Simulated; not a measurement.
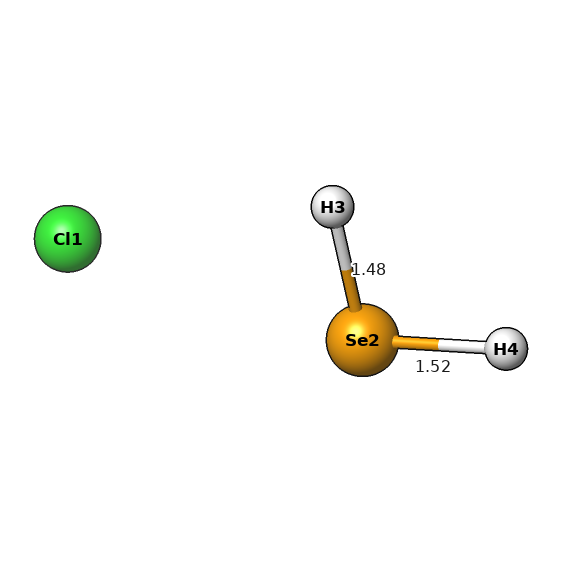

The numbers beside the sticks are distances in Å. Sticks don't show bond order. Charge −1, singlet. Computed geometry: PBE-D4/def2-SVPD optimisation. No frequency run is at hand to confirm it as a minimum.

**Assign a bond order to each marked bond.**

Se2–H3 single; Se2–H4 single. This is one Lewis structure.

**Give the structure as SMILES.**

[Cl-].[SeH2]

Time and hardware: the run behind this (4 atoms in its input) needed 4.7 s of wall time on 2 threads (processor not recorded). The program was a development build.
